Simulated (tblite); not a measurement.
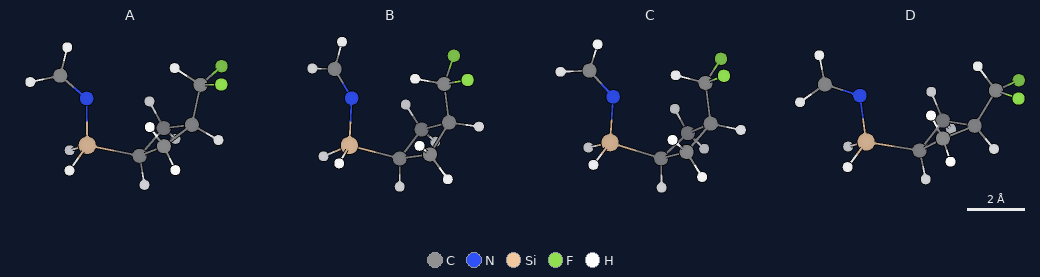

4 geometries from one relaxation of C6H11F2NSi, in shuffled order. A ball-and-stick model, seen at a tilt.

Level of theory: tblite, GFN2-xTB geometry optimisation, gas phase. 

### Put them in the order of the run, from the start to the converged end.

D, A, C, B. They are steps 0, 65, 104, 205, at +11.6 kcal/mol, +2.15 kcal/mol, +1.13 kcal/mol relative to the last. The largest moves after the best rigid fit, 1.85 Å, are those of F and H atoms. By element the largest moves are F 1.85 Å, H 1.83 Å, C 1.21 Å, N 0.49 Å, Si 0.38 Å. Some distances before and after: C–N 1.303 → 1.248 Å, H–Si 1.485 → 1.461 Å, C–C 1.563 → 1.542 Å, C–H 1.102 → 1.088 Å. Among the angles between lasting bonds that change: C–N–Si 115.6° → 134.6°, N–Si–H 108.4° → 117.4°, N–Si–H 108.0° → 102.8°. Among other motions, torsion angles change about N–Si by about 55°, C–C by about 35°, C–C by about 35°. The energy falls by 11.6 kcal/mol in 205 geometry steps. Cost: 2 s on 1 thread of Arm Neoverse V1 (shared host).
